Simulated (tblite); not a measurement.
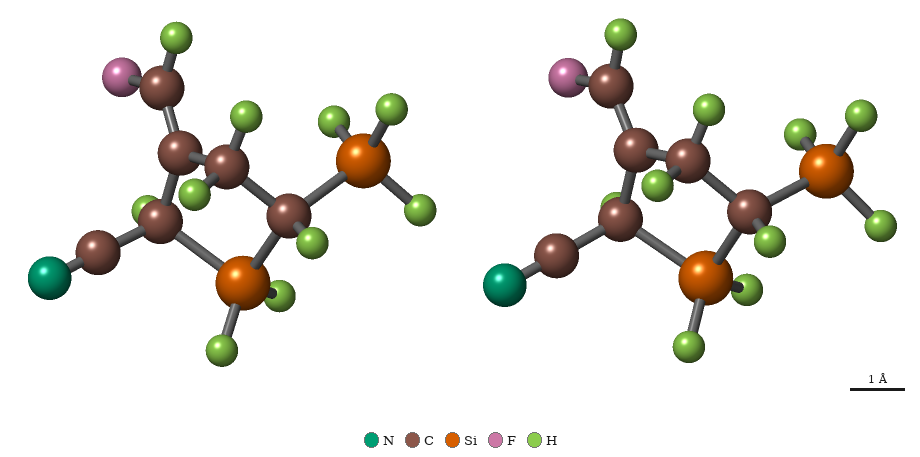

Two geometries of C6H10FNSi2, drawn at one scale. One is the start of a relaxation, the other its converged end. A ball-and-stick model, seen face on.

The calculation used tblite, GFN2-xTB geometry optimisation, gas phase. 

Q: Which geometry has the lower energy?

A: The left one is the relaxed one. After 83 geometry steps the energy has fallen by 6.86 kcal/mol. The largest move after the best rigid fit is that of an H atom, 0.32 Å. Largest moves by element: H 0.32 Å, N 0.29 Å, F 0.29 Å, C 0.23 Å, Si 0.20 Å. Near-neighbour distances that change, for instance: C–Si 1.859 → 1.911 Å, H–Si 1.503 → 1.463 Å, C–C 1.528 → 1.495 Å, C–C 1.538 → 1.506 Å. Bond angles that change, for instance: Si–C–Si 105.6° → 113.9°, Si–C–C 117.5° → 110.9°, Si–C–H 108.2° → 114.4°.

Time and hardware: the GFN2-xTB geometry optimisation behind this (20 atoms in its input) took 1.5 s (wall time) on one thread of Arm Neoverse N1, with a peak memory of 0.18 GiB. The host was shared with other jobs, which can slow a run.
